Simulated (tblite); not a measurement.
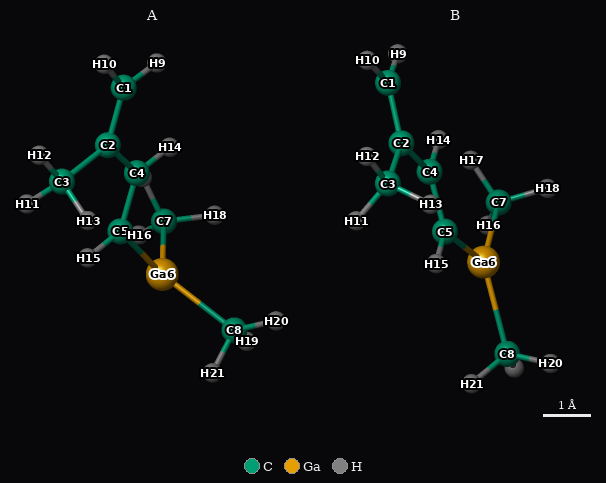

Two geometries of C7H13Ga, drawn at one scale. One is the start of a relaxation, the other its converged end. A ball-and-stick model, seen from a free direction.

All numbers below come from GFN2-xTB geometry optimisation, gas phase (tblite 0.8.0). 

Question: Which of the two is the end point?

Answer: Structure B is the relaxed one. Over 164 geometry steps the energy falls by 19.2 kcal/mol. H9 moves most after the best rigid fit: 1.47 Å. Largest moves by element: H 1.47 Å, C 0.90 Å, Ga 0.48 Å. Among the contacts that change: C5–Ga6 2.148 → 2.023 Å, Ga6–C8 1.973 → 2.046 Å, C7–H16 1.137 → 1.094 Å, Ga6–C7 2.004 → 2.044 Å. Bond angles that change, for instance: Ga6–C8–H20 124.8° → 111.3°, Ga6–C7–H16 122.2° → 110.0°, Ga6–C7–H17 101.1° → 113.0°. The run took 4.5 s on 1 thread of Intel(R) Xeon(R) Processor @ 2.50GHz, with other jobs on the host.
